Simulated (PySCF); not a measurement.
## EPR calculation, with input and output: NiH

The run: EPR calculation of NiH, multiplicity 2, SMILES [NiH]. Method and program: UKS B3LYP, def2-TZVP-core on Ni, pcH-1 on H, non-relativistic, mean-field spin-orbit, GIAO (PySCF 2.14.0).

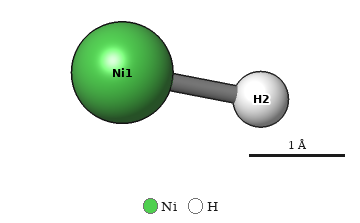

*The input geometry (ball-and-stick view, seen at an oblique angle; atoms are numbered from 1 in the order of the input). Sticks mark near contacts.*

### Input
```
{"job": {"kind": "epr", "xc": "B3LYP"}, "charge": 0, "multiplicity": 2}
Ni     0.000000    -0.000000     0.019286
H     -0.000000     0.000000     1.540714
```

The first line tells a small driver script what to run in PySCF; the rest is the geometry in Å.

Run on 2 threads of Intel Xeon @ 2.50GHz (Skylake/Cascade Lake), 189 GiB of memory available, shared host.

### The program's output
```
UKS, coarse grid
  cycle   1  E = -1487.96035823  |g| = 6.95e+00
  cycle   2  E = -1486.27836985  |g| = 1.24e+01
  cycle   3  E = -1501.39128980  |g| = 6.59e+00
  cycle   4  E = -1506.85742212  |g| = 3.30e+00
  cycle   5  E = -1508.22466168  |g| = 1.84e+00
  cycle   6  E = -1508.88751240  |g| = 2.86e-01
  cycle   7  E = -1508.92405343  |g| = 1.67e-01
  cycle   8  E = -1508.93213872  |g| = 1.03e-01
  cycle   9  E = -1508.93695317  |g| = 3.17e-02
  cycle  10  E = -1508.93818984  |g| = 2.29e-02
  cycle  11  E = -1508.93829540  |g| = 4.50e-03
  cycle  12  E = -1508.93831736  |g| = 2.96e-03
  cycle  13  E = -1508.93831988  |g| = 2.23e-04
UKS, final grid
  cycle   1  E = -1508.93833361  |g| = 3.05e-04
  cycle   2  E = -1508.93833352  |g| = 8.95e-04
  cycle   3  E = -1508.93833366  |g| = 8.84e-05
  cycle   4  E = -1508.93833367  |g| = 5.90e-05
  cycle   5  E = -1508.93833370  |g| = 5.56e-05
  cycle   6  E = -1508.93833372  |g| = 5.60e-05
  cycle   7  E = -1508.93833360  |g| = 6.03e-05
  cycle   8  E = -1508.93833310  |g| = 4.82e-05
  cycle   9  E = -1508.93833286  |g| = 4.69e-05
  cycle  10  E = -1508.93833267  |g| = 1.87e-05
  cycle  11  E = -1508.93833266  |g| = 4.18e-06
  cycle  12  E = -1508.93833266  |g| = 3.33e-06
internal stability: stable
E = -1508.93833266 Eh   <S^2> = 0.7613 (exact 0.7500)
g shifts (ppm)      1          2          3
  rmc          -825       -825       -825
  gc            -76        118        118
  oz_so          -6     554962     555193
  total        -907     554255     554487
hyperfine (MHz)  atom isotope    a_iso     a_fc   dipolar eigenvalues
    0  61Ni    -386.10    -386.10   -153.39     76.38     77.00
    1    1H    -163.63    -163.63    -21.95    -21.94     43.89
```

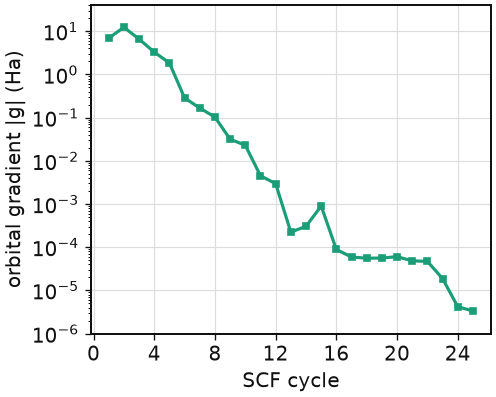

*Convergence of the self-consistent field: orbital gradient |g| against the SCF cycle.*

All cycles printed in the log are drawn one after another.

### Results in brief

| quantity | value |
| --- | --- |
| outcome | converged |
| total energy | −1508.938333 hartree |
| ⟨S²⟩ | 0.761 |
| isotropic g | 2.3716 |
| wall time | 37 s (CPU time 45 s) |
| peak memory | 0.4 GiB |

DFT tends to underestimate g shifts of metal centres. Notes on the run: orbitally degenerate or nearly so: second-order g, spin-orbit hyperfine and D do not apply.
